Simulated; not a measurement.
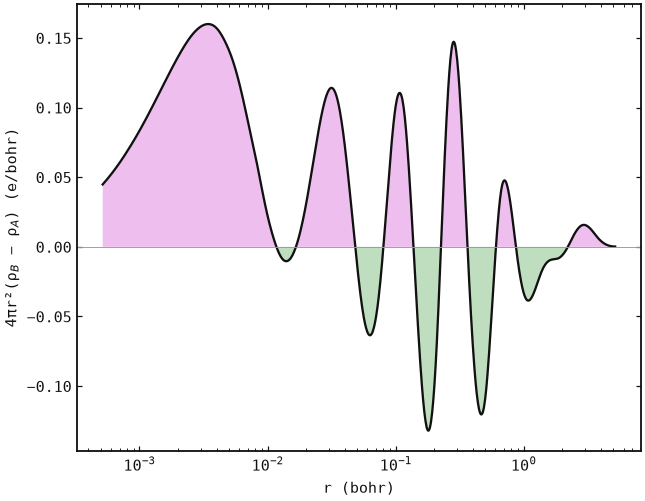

The Bk³⁺ ion in [Rn] 5f8 was computed by two methods: LDA (Perdew-Wang); XLYP. Both runs are scalar-relativistic and spherical. Computed with the in-house radial solver.

The plot shows the radial density of run B less that of run A; on the logarithmic r axis, areas aren't charges.

A is LDA (Perdew-Wang) and B is XLYP.

Where does the charge move between the methods?

B holds 0.048 electrons more than A where the difference is positive (most at r = 0.0034 bohr) and as many fewer where it is negative (most at r = 0.18 bohr), out of 94 electrons.

Run times: of two timed runs behind this, the shorter took 0.19 s of wall time and the longer 0.2 s, on one thread (processor not recorded).
